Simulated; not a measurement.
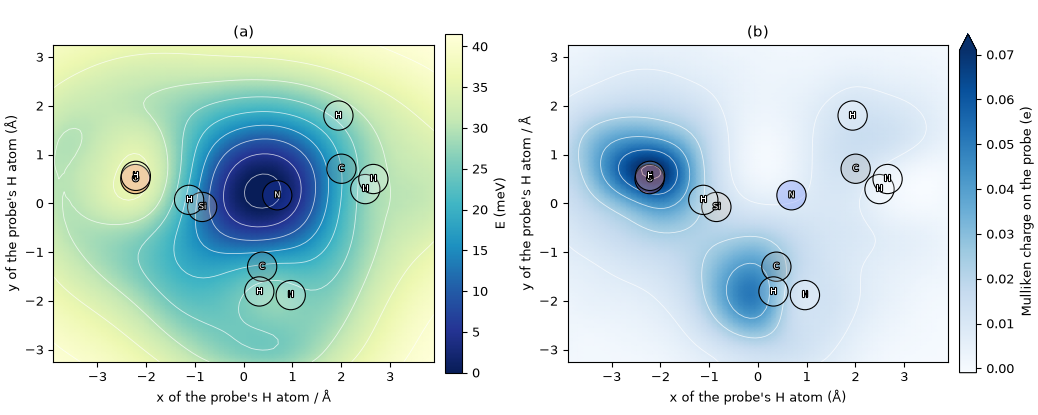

C₂H₇NOSi (SMILES CN1C[SiH]1O) with the probe H2. The probe is moved over a plane parallel to the molecule's main plane, 3.30 Å above it. Coordinates scanned: (1) x of the probe's H atom; (2) y of the probe's H atom. Nothing is relaxed (molecule and probe rigid, the probe upright with H nearest the plane). The scan uses a 13 × 11 grid. Points are written as (first, second). Energies are in meV, from the lowest grid point. Theory: RKS B3LYP-D4/def2-SVPD.

Panel (a) is the energy and panel (b) the computed Mulliken charge on the probe on the same grid.

In the figure: a smooth colour map with a few white contour lines, labelled circles for the molecule's atoms, projected on the plane. Between grid points the surface is interpolated.

### How does the Mulliken charge on the probe vary over the map, and what is it at the lowest grid point?

Leaving out the highest fifth of the energies, it runs from 0.00 e at (3.25 Å, 0.00 Å) to 0.07 e at (−1.95 Å, 0.65 Å). At the lowest grid point, (0.65 Å, 0.00 Å), it is 0.01 e.

```csv
"y of the probe's H atom ↓, x of the probe's H atom →",−3.90,−3.25,−2.60,−1.95,−1.30,−0.65,0.00,0.65,1.30,1.95,2.60,3.25,3.90
3.25,0.00,0.00,0.00,0.00,0.00,0.00,0.00,0.00,0.00,0.00,0.00,0.00,0.00
2.60,0.01,0.01,0.01,0.01,0.01,0.01,0.00,0.00,0.00,0.01,0.01,0.00,0.00
1.95,0.01,0.02,0.02,0.02,0.01,0.01,0.00,0.00,0.01,0.01,0.01,0.01,0.00
1.30,0.02,0.03,0.04,0.04,0.03,0.01,0.00,0.00,0.01,0.01,0.01,0.01,0.00
0.65,0.02,0.04,0.07,0.07,0.03,0.01,0.00,0.00,0.01,0.01,0.01,0.00,0.00
0.00,0.01,0.02,0.04,0.04,0.03,0.01,0.01,0.01,0.01,0.01,0.00,0.00,0.00
−0.65,0.01,0.01,0.02,0.02,0.02,0.02,0.02,0.02,0.01,0.01,0.01,0.01,0.00
−1.30,0.01,0.01,0.01,0.01,0.02,0.04,0.04,0.02,0.01,0.01,0.01,0.00,0.00
−1.95,0.00,0.01,0.01,0.01,0.02,0.04,0.05,0.02,0.01,0.01,0.01,0.00,0.00
−2.60,0.00,0.00,0.00,0.01,0.01,0.02,0.03,0.02,0.01,0.01,0.00,0.00,0.00
−3.25,0.00,0.00,0.00,0.00,0.01,0.01,0.01,0.01,0.01,0.00,0.00,0.00,0.00
```

Time and hardware: the run behind this (14 atoms in its input) needed 26 min of wall time on one thread of Intel Xeon Platinum 8375C (Ice Lake). The command was `dft run input.yaml --threads 1 --pin off --max-ram 2560MiB --backend cpu --events-out ev --progress --plain --runs-dir out`. The host was shared, and the program was a development build.
